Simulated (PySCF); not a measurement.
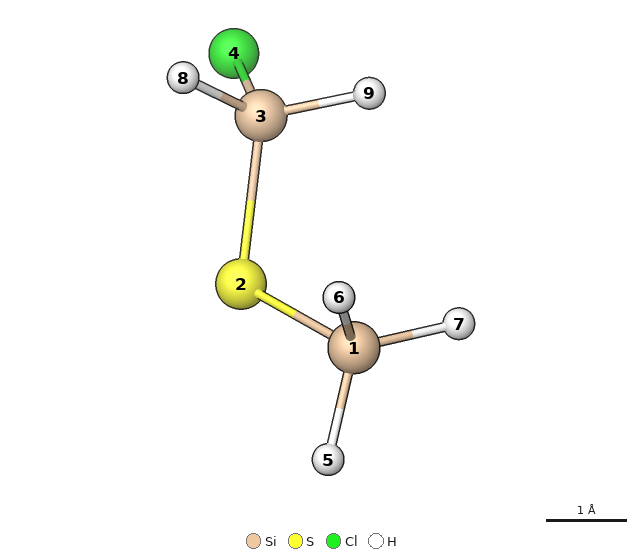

Orthographic view with a scale bar. Geometry: an image of a reaction path computed with GFN2-xTB, not a minimum.

Write Cartesian coordinates in Å in the frame of the picture: x to the right, y up, z towards the viewer, origin at the mean of the atomic positions.

```xyz
9
ClH5SSi2
Si   0.59  -1.51   0.68
S   -0.84  -0.71  -0.71
Si  -0.59   1.42  -0.59
Cl  -0.93   2.21  -2.39
H    0.26  -2.93   0.68
H    0.40  -0.88   1.98
H    1.91  -1.21   0.16
H   -1.57   1.90   0.37
H    0.78   1.70  -0.19
```

The PBE0/pcSseg-1 NMR shielding run behind this (9 atoms in its input) took 11 s of wall time on one thread of Arm Neoverse N1, with a peak memory of 0.63 GiB. The host was shared, so the time is rough.
